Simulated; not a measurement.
# Zn2CdSe3: what a guessed cell relaxes into, part 2 of 4

Aim: relax a trial structure of Zn2CdSe3 and see where it ends.

DFT PBE, scalar-relativistic, plane waves, PAW.

## Step 3: Rough relaxation on the coarse mesh

input.yaml

```yaml
crystal:
  lattice:
    - [2.67677238, -5.75491021, 0.0]
    - [2.67677238, 5.75491021, 0.0]
    - [0.0, 0.0, 4.20108391]
  atoms:
    - { symbol: Zn, position: [0.6595, 0.3405, 0.5] }
    - { symbol: Zn, position: [0.3405, 0.6595, 0.5] }
    - { symbol: Cd, position: [0.0, 0.0, 0.0] }
    - { symbol: Se, position: [0.5, 0.5, 0.0] }
    - { symbol: Se, position: [0.85689999, 0.14310001, 0.5] }
    - { symbol: Se, position: [0.14310001, 0.85689999, 0.5] }
basis:
  ecutwfc: 420
kpoints:
  mp_grid: { grid: [4, 4, 4] }
hamiltonian:
  xc: pbe
scf:
  occupations: { method: gaussian, width: 0.1 }
  lower_state_search: "off"
output:
  forces: true
  stress: true
  eigenvalues: true
relax:
  adjacent_minimum: "off"
  f_tol: 0.04
  max_steps: 70
  cell: { stress_tol: 0.4 }
```

The run is started by

```bash
$ dft run input.yaml --threads 1 --pin off --max-ram 2560MiB --backend cpu --events-out ev --progress --plain --runs-dir out
```

Log:

```text
Warning: RAYON_NUM_THREADS=1 ignored (pool sized by the plan → 1); use --threads N
Engine: dft, aarch64-unknown-linux-gnu
Pseudopotentials: kind: paw
Pseudopotential: Zn, paw, valence charge 12, recommended cutoff 420 eV (normal), Zn.paw
Pseudopotential: Cd, paw, valence charge 20, recommended cutoff 420 eV (normal), Cd.paw
Pseudopotential: Se, paw, valence charge 16, recommended cutoff 420 eV (normal), Se.paw
Functional definition: PBE
  parameter kappa = 0.804
  parameter beta = 0.06672455060314922
  exchange = pbe_x(kappa = kappa, mu = beta*pi^2/3)
  correlation = pbe_c(beta = beta)
Crystal: 6 atoms, lattice volume = 129.432 Å³
Basis set: ecut = 420 eV, 2521 PW (Γ), exchange–correlation on 90×90×60 points (8 copies of the dense FFT grid, shifted against one another)
Bands: 56, of which v1, the nominal top of the filled ones, is band 46 counted from 1 (45 counted from 0)
Symmetry: 8 space group operations
Space group: Cmmm (ITA 65), of the structure as read, at distance tolerance 5.1e-5 Å
k-points: 21 of 64
Non-local potential: Zn, projectors of the file, l = 0: 2, l = 1: 2, l = 2: 3, l = 3: 1
Non-local potential: Cd, projectors of the file, l = 0: 3, l = 1: 2, l = 2: 2, l = 3: 1
Non-local potential: Se, projectors of the file, l = 0: 2, l = 1: 2, l = 2: 3, l = 3: 1
PAW form: soft (Blöchl's): semilocal exchange-correlation on the pseudo side does not see the compensation charge
PAW one-centre angular grid: Zn, 590 points (default); XC on 64 Gauss nodes
PAW one-centre angular grid: Cd, 590 points (default); XC on 64 Gauss nodes
PAW one-centre angular grid: Se, 590 points (default); XC on 64 Gauss nodes
Initial density: superposition of atomic densities (neutral atoms: chi_scale 0, normalization atom), corrected by the library's trained network
Initial wavefunctions: pseudopotential atomic-orbital guess
Functional: x = pbe(κ = 0.804, μ = 0.2195149727645171), c = pbe(β = 0.06672455060314922)
SCF iter   1: F=—  HF=-31301.584842 eV  |F-HF|=—  |Δ(HF+E_count)|=         —  Δρ=1.78e-3  dr2=4.73e-3  ethr=1.77e-3  ⟨swp⟩=6.2  Hψ=4197  notcnv=0  defer=16
preconditioner: auto → Resta (q_TF=auto, 2.577 Å⁻¹)  ε∞=5.3  [insulator: Δε(μ)=0.288 eV  Ē_g=11.619 eV  σ=0.100 eV  W_gap=0.66  n_scr=36 (ndim 8)  ℏωp=24.0 eV  f_vac=0.097  D(μ)=0.61/eV (n_scr^D=0)  ε∞_Penn≈5.3]
SCF iter   2: F=—  HF=-31301.585269 eV  |F-HF|=—  |Δ(HF+E_count)|=   4.27e-4  Δρ=8.17e-4  dr2=1.08e-3  ethr=5.14e-6  ⟨swp⟩=2.0  Hψ=2117  notcnv=0  defer=25
SCF iter   3: F=—  HF=-31301.585285 eV  |F-HF|=—  |Δ(HF+E_count)|=   1.60e-5  Δρ=4.15e-4  dr2=1.70e-4  ethr=1.17e-6  ⟨swp⟩=2.0  Hψ=1769  notcnv=0  defer=25
SCF iter   4: F=—  HF=-31301.585239 eV  |F-HF|=—  |Δ(HF+E_count)|=   4.59e-5  Δρ=1.30e-4  dr2=3.46e-5  ethr=1.85e-7  ⟨swp⟩=2.0  Hψ=1631  notcnv=0  defer=25
SCF iter   5: F=—  HF=-31301.585232 eV  |F-HF|=—  |Δ(HF+E_count)|=   7.45e-6  Δρ=6.25e-5  dr2=8.29e-6  ethr=3.76e-8  ⟨swp⟩=2.0  Hψ=1563  notcnv=0  defer=25
SCF iter   6: F=—  HF=-31301.585232 eV  |F-HF|=—  |Δ(HF+E_count)|=   7.10e-7  Δρ=2.28e-5  dr2=9.91e-7  ethr=9.01e-9  ⟨swp⟩=2.0  Hψ=1670  notcnv=0  defer=25
SCF iter   7: F=—  HF=-31301.585233 eV  |F-HF|=—  |Δ(HF+E_count)|=   3.48e-7  Δρ=1.04e-5  dr2=2.49e-7  ethr=1.08e-9  ⟨swp⟩=2.0  Hψ=1766  notcnv=0  defer=25
SCF iter   8: F=-31301.585233 eV  HF=-31301.585233 eV  |F-HF|=2.57e-8  |Δ(HF+E_count)|=   2.28e-7  Δρ=2.63e-6  dr2=1.15e-8  ethr=1.09e-10  ⟨swp⟩=9.0  Hψ=5422  notcnv=0
SCF 1 converged in 8 iterations: F = -31301.585233 eV  dr2 = 1.15e-8
relax step   1: F+E_penalty+E_count = -31301.58523298 eV  Δ(F+E_penalty+E_count) = +0.000e0 eV  max|allowed force component| = 1.672e0 eV/Å  Δτ_max = 0.0000 Å  P = +7.760 GPa  Ω = 129.432 Å³  (8 SCF iters, dr2 threshold 1.00e-7 eV, accepted)
Crystal: 6 atoms, lattice volume = 142.150 Å³
Basis set: ecut = 420 eV, 2749 PW (Γ), exchange–correlation on 90×90×60 points (8 copies of the dense FFT grid, shifted against one another)
Initial density: handed on by an earlier stage of this run
Initial wavefunctions: those handed on with the density
iter 1 solved again at ethr=4.69e-4 eV; its pass at ethr=3.10e-3 eV (dr2=4.32e-1 eV) is discarded
SCF iter   1: F=—  HF=-31302.241873 eV  |F-HF|=—  |Δ(HF+E_count)|=         —  Δρ=2.15e-2  dr2=4.32e-1  ethr=4.69e-4  ⟨swp⟩=1.6  Hψ=6387  notcnv=0
preconditioner: auto → Kerker (q_TF=auto, 2.537 Å⁻¹)  [metal: Δε(μ)=0.087 eV  Ē_g=11.224 eV  σ=0.100 eV  W_gap=0.46  n_scr=40 (ndim 8)  ℏωp=22.9 eV  f_vac=0.113  D(μ)=0.82/eV (n_scr^D=0)]
SCF iter   2: F=—  HF=-31302.118240 eV  |F-HF|=—  |Δ(HF+E_count)|=   1.24e-1  Δρ=1.09e-2  dr2=1.21e-1  ethr=4.69e-4  ⟨swp⟩=2.4  Hψ=1796  notcnv=0
SCF iter   3: F=—  HF=-31302.088981 eV  |F-HF|=—  |Δ(HF+E_count)|=   2.93e-2  Δρ=3.37e-3  dr2=9.44e-3  ethr=1.32e-4  ⟨swp⟩=3.0  Hψ=2255  notcnv=0
SCF iter   4: F=—  HF=-31302.083750 eV  |F-HF|=—  |Δ(HF+E_count)|=   5.23e-3  Δρ=1.19e-3  dr2=2.29e-3  ethr=1.03e-5  ⟨swp⟩=2.0  Hψ=1858  notcnv=0  defer=1
SCF iter   5: F=—  HF=-31302.084719 eV  |F-HF|=—  |Δ(HF+E_count)|=   9.70e-4  Δρ=3.70e-4  dr2=4.87e-4  ethr=2.49e-6  ⟨swp⟩=2.0  Hψ=1640  notcnv=0  defer=1
SCF iter   6: F=—  HF=-31302.084831 eV  |F-HF|=—  |Δ(HF+E_count)|=   1.11e-4  Δρ=2.07e-4  dr2=1.59e-4  ethr=5.30e-7  ⟨swp⟩=2.0  Hψ=1872  notcnv=0  defer=1
SCF iter   7: F=—  HF=-31302.084892 eV  |F-HF|=—  |Δ(HF+E_count)|=   6.14e-5  Δρ=9.52e-5  dr2=3.74e-5  ethr=1.73e-7  ⟨swp⟩=2.0  Hψ=1980  notcnv=0  defer=1
SCF iter   8: F=—  HF=-31302.084917 eV  |F-HF|=—  |Δ(HF+E_count)|=   2.50e-5  Δρ=4.60e-5  dr2=9.77e-6  ethr=4.07e-8  ⟨swp⟩=2.0  Hψ=1976  notcnv=0  defer=1
SCF iter   9: F=—  HF=-31302.084924 eV  |F-HF|=—  |Δ(HF+E_count)|=   6.90e-6  Δρ=2.56e-5  dr2=3.37e-6  ethr=1.06e-8  ⟨swp⟩=2.0  Hψ=1988  notcnv=0  defer=1
SCF iter  10: F=—  HF=-31302.084925 eV  |F-HF|=—  |Δ(HF+E_count)|=   1.27e-6  Δρ=1.32e-5  dr2=6.76e-7  ethr=3.66e-9  ⟨swp⟩=2.0  Hψ=1984  notcnv=0  defer=1
SCF iter  11: F=-31302.084925 eV  HF=-31302.084925 eV  |F-HF|=1.65e-9  |Δ(HF+E_count)|=   1.15e-7  Δρ=4.83e-6  dr2=5.43e-8  ethr=6.52e-10  ⟨swp⟩=9.0  Hψ=5644  notcnv=0
SCF 2 converged in 11 iterations: F = -31302.084925 eV  dr2 = 5.43e-8
relax step   2: F+E_penalty+E_count = -31302.08492521 eV  Δ(F+E_penalty+E_count) = -4.997e-1 eV  max|allowed force component| = 1.047e0 eV/Å  Δτ_max = 0.1963 Å  P = -0.185 GPa  Ω = 142.150 Å³  energy of the carried Pulay correction = -4.073e-3 eV  (11 SCF iters, dr2 threshold 6.00e-7 eV, accepted)
Crystal: 6 atoms, lattice volume = 141.509 Å³
Basis set: ecut = 420 eV, 2753 PW (Γ), exchange–correlation on 90×90×60 points (8 copies of the dense FFT grid, shifted against one another)
iter 1 solved again at ethr=1.56e-5 eV; its pass at ethr=3.10e-3 eV (dr2=1.43e-2 eV) is discarded
SCF iter   1: F=—  HF=-31302.180342 eV  |F-HF|=—  |Δ(HF+E_count)|=         —  Δρ=3.91e-3  dr2=1.44e-2  ethr=1.56e-5  ⟨swp⟩=2.0  Hψ=5459  notcnv=0
preconditioner: auto → Kerker (q_TF=auto, 2.539 Å⁻¹)  [metal: Δε(μ)=0.028 eV  Ē_g=11.201 eV  σ=0.100 eV  W_gap=0.16  n_scr=40 (ndim 8)  ℏωp=22.9 eV  f_vac=0.108  D(μ)=0.87/eV (n_scr^D=0)]
SCF iter   2: F=—  HF=-31302.176586 eV  |F-HF|=—  |Δ(HF+E_count)|=   3.76e-3  Δρ=2.07e-3  dr2=4.21e-3  ethr=1.56e-5  ⟨swp⟩=2.0  Hψ=1286  notcnv=0
SCF iter   3: F=—  HF=-31302.175768 eV  |F-HF|=—  |Δ(HF+E_count)|=   8.18e-4  Δρ=5.79e-4  dr2=3.74e-4  ethr=4.57e-6  ⟨swp⟩=2.0  Hψ=2034  notcnv=0
SCF iter   4: F=—  HF=-31302.175628 eV  |F-HF|=—  |Δ(HF+E_count)|=   1.40e-4  Δρ=2.74e-4  dr2=1.46e-4  ethr=4.07e-7  ⟨swp⟩=2.0  Hψ=2021  notcnv=0
SCF iter   5: F=—  HF=-31302.175638 eV  |F-HF|=—  |Δ(HF+E_count)|=   9.48e-6  Δρ=8.98e-5  dr2=2.30e-5  ethr=1.58e-7  ⟨swp⟩=2.0  Hψ=1932  notcnv=0
SCF iter   6: F=—  HF=-31302.175630 eV  |F-HF|=—  |Δ(HF+E_count)|=   8.01e-6  Δρ=5.03e-5  dr2=9.81e-6  ethr=2.50e-8  ⟨swp⟩=2.0  Hψ=2059  notcnv=0
SCF iter   7: F=—  HF=-31302.175630 eV  |F-HF|=—  |Δ(HF+E_count)|=   6.38e-7  Δρ=2.67e-5  dr2=2.88e-6  ethr=1.07e-8  ⟨swp⟩=2.0  Hψ=1719  notcnv=0
SCF iter   8: F=-31302.175631 eV  HF=-31302.175631 eV  |F-HF|=1.06e-7  |Δ(HF+E_count)|=   6.50e-7  Δρ=1.05e-5  dr2=4.77e-7  ethr=6.52e-10  ⟨swp⟩=3.4  Hψ=5338  notcnv=0
the search or the solves at the SCF's close seem to have found levels that the self-consistency loop had missed (the run counts 1). By its estimate they hold under 1e-12 electrons; where the run keeps them, the occupations were computed again with them
SCF 3 converged in 8 iterations: F = -31302.175631 eV  dr2 = 4.77e-7
relax step   3: F+E_penalty+E_count = -31302.17563119 eV  Δ(F+E_penalty+E_count) = -9.071e-2 eV  max|allowed force component| = 2.749e-1 eV/Å  Δτ_max = 0.0669 Å  P = -0.245 GPa  Ω = 141.509 Å³  energy of the carried Pulay correction = -3.877e-3 eV  (8 SCF iters, dr2 threshold 6.00e-7 eV, accepted)
[... 11 lines left out ...]
relax step   4: F+E_penalty+E_count = -31302.19233444 eV  Δ(F+E_penalty+E_count) = -1.670e-2 eV  max|allowed force component| = 1.910e-2 eV/Å  Δτ_max = 0.0202 Å  P = +0.161 GPa  Ω = 139.947 Å³  energy of the carried Pulay correction = -3.395e-3 eV  (6 SCF iters, dr2 threshold 6.00e-7 eV, accepted)
[... 10 lines left out ...]
relax step   5: F+E_penalty+E_count = -31302.19427528 eV  Δ(F+E_penalty+E_count) = -1.941e-3 eV  max|allowed force component| = 2.187e-2 eV/Å  Δτ_max = 0.0061 Å  P = +0.021 GPa  Ω = 140.244 Å³  energy of the carried Pulay correction = -3.487e-3 eV  (5 SCF iters, dr2 threshold 6.00e-7 eV, accepted)
Initial wavefunctions: pseudopotential atomic-orbital guess (no wavefunctions were taken with the density)
iter 1 solved again at ethr=1.38e-7 eV; its pass at ethr=3.10e-3 eV (dr2=1.27e-4 eV) is discarded
SCF iter   1: F=—  HF=-31302.175084 eV  |F-HF|=—  |Δ(HF+E_count)|=         —  Δρ=1.00e-3  dr2=4.43e-5  ethr=1.38e-7  ⟨swp⟩=3.0  Hψ=7239  notcnv=0
preconditioner: auto → LDOS  [metal: Δε(μ)=0.056 eV  Ē_g=11.226 eV  σ=0.100 eV  W_gap=0.31  n_scr=40 (ndim 8)  ℏωp=23.0 eV  f_vac=0.106  D(μ)=0.94/eV (n_scr^D=2)  β→1.0]
SCF iter   2: F=—  HF=-31302.197334 eV  |F-HF|=—  |Δ(HF+E_count)|=   2.23e-2  Δρ=1.67e-4  dr2=4.54e-5  ethr=4.82e-8  ⟨swp⟩=2.6  Hψ=2019  notcnv=0
SCF iter   3: F=—  HF=-31302.197253 eV  |F-HF|=—  |Δ(HF+E_count)|=   8.14e-5  Δρ=1.12e-4  dr2=1.29e-5  ethr=4.82e-8  ⟨swp⟩=2.0  Hψ=1589  notcnv=0
SCF iter   4: F=—  HF=-31302.197318 eV  |F-HF|=—  |Δ(HF+E_count)|=   6.54e-5  Δρ=2.19e-5  dr2=4.14e-7  ethr=1.40e-8  ⟨swp⟩=2.0  Hψ=1567  notcnv=0
SCF iter   5: F=—  HF=-31302.197331 eV  |F-HF|=—  |Δ(HF+E_count)|=   1.28e-5  Δρ=8.19e-6  dr2=1.00e-7  ethr=4.50e-10  ⟨swp⟩=2.0  Hψ=1955  notcnv=0
SCF iter   6: F=—  HF=-31302.197331 eV  |F-HF|=—  |Δ(HF+E_count)|=   2.99e-7  Δρ=1.46e-6  dr2=4.41e-9  ethr=1.09e-10  ⟨swp⟩=2.0  Hψ=1721  notcnv=0
SCF iter   7: F=-31302.197331 eV  HF=-31302.197331 eV  |F-HF|=6.28e-9  |Δ(HF+E_count)|=   6.65e-9  Δρ=6.61e-7  dr2=2.30e-10  ethr=4.17e-12  ⟨swp⟩=4.4  Hψ=4152  notcnv=0
SCF 6 converged in 7 iterations: F = -31302.197331 eV  dr2 = 2.30e-10
relax step   6: F+E_penalty+E_count = -31302.19733127 eV  Δ(F+E_penalty+E_count) = -3.056e-3 eV  max|allowed force component| = 2.142e-2 eV/Å  Δτ_max = 0.0000 Å  P = +0.010 GPa  Ω = 140.244 Å³  stress off target by 1.68e-1 GPa  SCF on the basis re-selected at this cell (its energy is not comparable with the rows above)  (7 SCF iters)
basis re-selected at this cell: Δ(F+E_penalty+E_count) = -3.056e-3 eV, ΔP = -0.011 GPa vs the last step (what re-selecting the basis moved, of the pressure what is left beyond the Pulay correction that the steps carried, after the strain that the cell walked since its last selection, with what the two solves' SCF thresholds leave and, on support functions, any second-order correction that the steps lacked; it is no measure of the basis error at this ecutwfc). This SCF's stress stands 1.68e-1 GPa from its target on what of the cell is left free (relax.cell.stress_tol is 4.00e-1 GPa) and its largest allowed force component is 2.14e-2 eV/Å (relax.f_tol is 4.00e-2 eV/Å): within both
SCF converged after 7 iterations
Free energy (F): -31302.197331 eV
Harris-Foulkes:  -31302.197331 eV  (|F-HF|=6.28e-9)
Internal energy: -31302.192613 eV  (E = F + TS)
E sigma→0 (E₀):  -31302.194972 eV
Entropy (-TS):   -0.004718 eV (-0.786 meV/atom)
Fermi energy:    7.955180 eV
--- Per-component energies (eV) ---
  E_band       = -1592.353634
  E_kinetic    = 1120.756662
  E_local      = -14769.924215  (includes V_loc(G=0)·N_el)
  E_nonlocal   = -521.602549
  E_hartree    = 6940.254444
  E_xc         = -761.457144
  E_vxc        = -617.090730  (∫ρ·V_xc dr)
  E_paw        = -13477.499700  (= ΣΔE_a)
  E_vpaw       = -684.998670  (= ΣTr[D̂ρ^β])
  E_aug_tail   = -0.002477  (compensation charges beyond the density's cutoff)
  E_ewald      = -9832.717634
  E_smearing   = -0.004718  (= −TS)
  E_closure    = 0.000000  (closes the sum)
  Σ components = -31302.197331   (vs F -31302.197331, Δ=0.00e0)
--- Forces (eV/Å), atoms counted from 1 ---
  atom   1  Zn     0.00000000    -0.01379304    -0.00000000
  atom   2  Zn     0.00000000     0.01379304     0.00000000
  atom   3  Cd    -0.00000000     0.00000000     0.00000000
  atom   4  Se     0.00000000    -0.00000000     0.00000000
  atom   5  Se     0.00000000    -0.02142459     0.00000000
  atom   6  Se     0.00000000     0.02142459    -0.00000000
  max |Σ_I F_I| component: 3.47e-18 eV/Å
--- Stress (GPa, compression-positive) ---
        0.167846      -0.000000       0.000000
       -0.000000       0.020390       0.000000
        0.000000       0.000000      -0.157982
  P = ⅓ Tr σ = 0.0101 GPa (0.101 kbar)
--- Band table (eV; the first three rows and the last of 21) ---
  k-point 0: bands = ["-94.0082", "-55.0883", "-55.0864", "-55.0687", "-39.3146", "-39.3079", "-39.2846", "-39.2452", "-39.2439", "-38.9147", "-38.9143", "-38.9030", "-38.9023", "-38.8864", "-38.8862", "-38.8476", "-38.8475", "-38.8474", "-38.8470", "-5.3657", "-4.4360", "-3.9115", "-0.1906", "-0.1086", "0.0383", "0.0500", "0.2048", "1.0786", "1.1099", "1.2078", "1.3017", "1.3168", "1.3310", "1.3742", "1.3881", "1.4467", "1.5128", "3.5936", "3.6356", "4.2525", "4.8763", "5.2456", "7.1736", "7.1927", "7.5064", "7.7470", "7.9890", "9.4067", "11.4170", "13.0632", "13.8038", "13.8124", "13.9550", "14.9730", "15.7394", "15.8328"]
  k-point 1: bands = ["-94.0082", "-55.0883", "-55.0866", "-55.0687", "-39.3145", "-39.3080", "-39.2847", "-39.2452", "-39.2439", "-38.9147", "-38.9143", "-38.9030", "-38.9024", "-38.8864", "-38.8862", "-38.8476", "-38.8475", "-38.8473", "-38.8470", "-5.1374", "-4.4475", "-3.9440", "-0.0143", "-0.0036", "0.0033", "0.0518", "0.1363", "1.0654", "1.1755", "1.2437", "1.3042", "1.3215", "1.3238", "1.3670", "1.3768", "1.4584", "1.5648", "3.7513", "3.9040", "3.9918", "4.6567", "4.9599", "5.2697", "6.6625", "6.8710", "7.0871", "10.0323", "10.2730", "10.3425", "12.7114", "14.0856", "14.3345", "14.3818", "15.0509", "15.4890", "16.4105"]
  k-point 2: bands = ["-94.0082", "-55.0883", "-55.0867", "-55.0687", "-39.3145", "-39.3080", "-39.2847", "-39.2452", "-39.2439", "-38.9147", "-38.9143", "-38.9030", "-38.9024", "-38.8865", "-38.8862", "-38.8476", "-38.8475", "-38.8473", "-38.8470", "-4.7089", "-4.6490", "-3.9756", "-0.0406", "0.0521", "0.0653", "0.1079", "0.1773", "1.0577", "1.2407", "1.3067", "1.3250", "1.3511", "1.3513", "1.3597", "1.3669", "1.3709", "1.6309", "3.0502", "4.0921", "4.1650", "5.0079", "5.0492", "5.2622", "5.3387", "6.1623", "6.3634", "9.3250", "9.9558", "11.7579", "13.1971", "13.6867", "13.9224", "15.0022", "15.4994", "16.2052", "16.5564"]
  k-point 20: bands = ["-94.0082", "-55.0883", "-55.0867", "-55.0687", "-39.3145", "-39.3080", "-39.2847", "-39.2452", "-39.2439", "-38.9149", "-38.9141", "-38.9032", "-38.9022", "-38.8864", "-38.8863", "-38.8476", "-38.8475", "-38.8473", "-38.8470", "-4.7056", "-4.5295", "-4.0795", "-0.0422", "0.0545", "0.0628", "0.0677", "0.1100", "0.9827", "1.2358", "1.2579", "1.2985", "1.3049", "1.3443", "1.3830", "1.4249", "1.4314", "1.4589", "2.7821", "4.0348", "4.3969", "4.8047", "5.3234", "5.6162", "5.7057", "6.7104", "6.7889", "8.8268", "10.2195", "10.9881", "12.5807", "13.3470", "13.4375", "14.1457", "14.9076", "15.5233", "16.7519"]
--- Relaxed structure (5 steps of the walk, 5 accepted, 1 SCFs on fresh bases) ---
  F+E_penalty+E_count = -31302.19733127 eV   max|allowed force component| = 2.142e-2 eV/Å   (the final SCF, on the basis selected at the relaxed cell)
  cell:  # Å, volume = 140.2444 Å³
    - [2.8205361459051015, -5.895263764894903, 0.0]
    - [2.8205361459051015, 5.895263764894903, 0.0]
    - [0.0, 0.0, 4.2171653724527]
  atoms:
    - { symbol: Zn, position: [0.6404376803641262, 0.3595623196358738, 0.5] }
    - { symbol: Zn, position: [0.3595623196358738, 0.6404376803641262, 0.5] }
    - { symbol: Cd, position: [6.782256679114753e-19, -6.78225667911474e-19, 0.0] }
    - { symbol: Se, position: [0.5, 0.5, 0.0] }
    - { symbol: Se, position: [0.8470051380782738, 0.15299486192172618, 0.5] }
    - { symbol: Se, position: [0.15299486192172618, 0.8470051380782738, 0.5] }
```

Run time: 71 s. Hardware: 1 thread of Arm Neoverse V1, shared host; peak memory 0.48 GiB.

Step by step:

```csv
step,energy from step 1 (eV/cell),largest force component (eV/Å),pressure (GPa),volume (Å³)
1,0.0000,1.6719,7.76,129.43
2,-0.4997,1.0466,-0.18,142.15
3,-0.5904,0.2749,-0.24,141.51
4,-0.6071,0.0191,0.16,139.95
5,-0.6090,0.0219,0.02,140.24
6,-0.6121,0.0214,0.01,140.24
```

Step 1 is the start. Step 6 repeats the geometry before it on a plane-wave basis chosen anew for that cell, so its energy need not be comparable with the rows above.

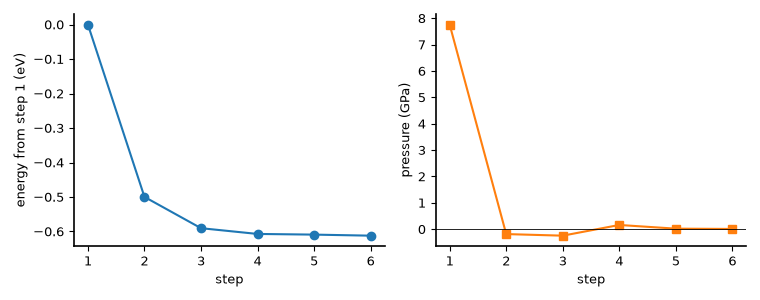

Energy and pressure along the relaxation.

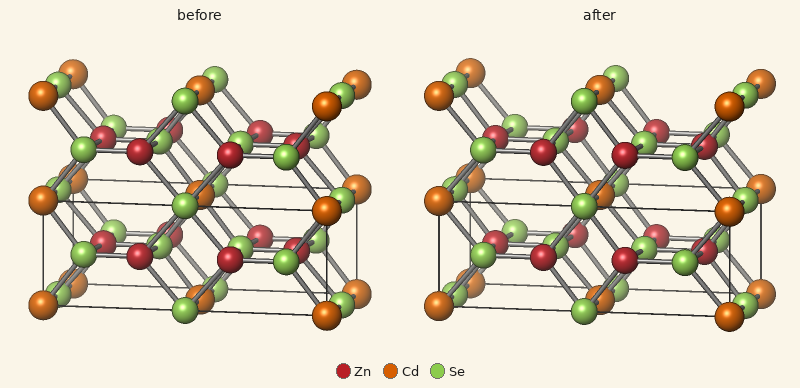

Before and after, at one scale.

Lengths and angles in the start's conventional setting:

|  | before | after | change |
| --- | --- | --- | --- |
| a (Å) | 5.354 | 5.641 | +5.4 % |
| b (Å) | 11.510 | 11.791 | +2.4 % |
| c (Å) | 4.201 | 4.217 | +0.4 % |
| volume (Å³/atom) | 21.57 | 23.37 | +8.4 % |
| shortest distance (Å) | 2.272 | 2.436 | +7.2 % |
| space group (0.01 Å) | Cmmm | Cmmm | same |

The run keeps the 8 symmetry operations of the start, so it could not have lowered the symmetry.

(Continued in part 3 of 4.)
